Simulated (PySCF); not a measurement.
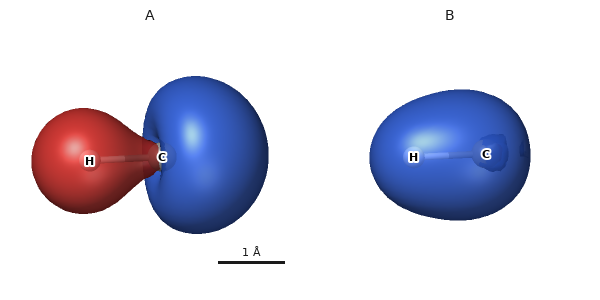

Figure 1: CH (charge −1, triplet). Two frontier β-spin orbitals, each drawn at the value that holds 80 % of its norm (blue and red are the two phases), in no order; of a degenerate pair one member is drawn.

Theory: PBE0/def2-TZVPPD, non-relativistic Hamiltonian with scalar-relativistic core potentials where named, at a bond length of 1.140 Å (PySCF).

> Name the orbitals and rank them from lowest to highest energy.

Orbital B: σ, occupied in this spin, −7.09 eV; shared between the atoms (H 30 %, C 70 %).
Orbital A: σ, occupied in this spin, 0.49 eV; mainly on C (75 %).
